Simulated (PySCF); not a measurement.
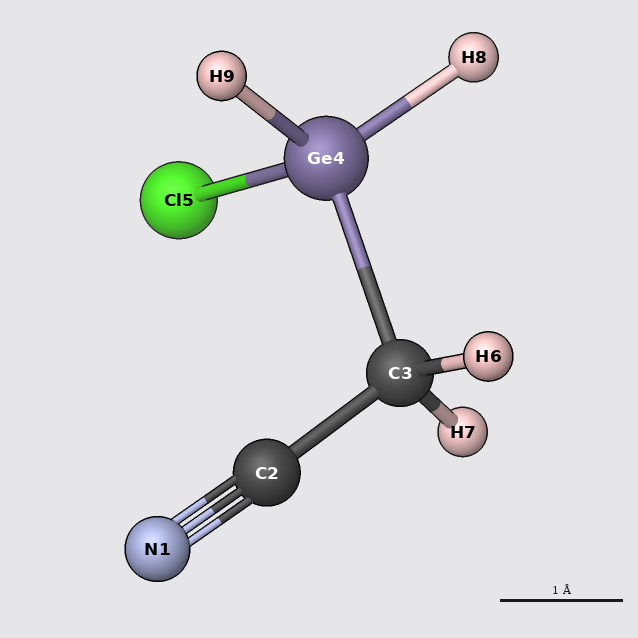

The view is orthographic, and the bar gives the scale. The geometry was computed by an optimisation with PBE0-D3(BJ)/def2-SVP. No frequency run is at hand to confirm it as a minimum.

Give an XYZ file in the frame of the picture: x to the right, y up, z towards the viewer, origin at the mean of the atomic positions.

```xyz
9
C2H4ClGeN
N   -1.43  -2.08   1.06
C   -0.53  -1.45   0.71
C    0.57  -0.63   0.26
Ge  -0.04   1.15  -0.35
Cl  -1.25   0.80  -2.09
H    1.30  -0.49   1.07
H    1.09  -1.11  -0.59
H    1.18   1.98  -0.77
H   -0.90   1.83   0.71
```

Cost: the PBE0-D3(BJ)/def2-SVP geometry optimisation behind this (9 atoms in its input) took 35 s on one thread of Arm Neoverse V1, with a peak memory of 0.46 GiB. The host was shared with other jobs, which can slow a run.
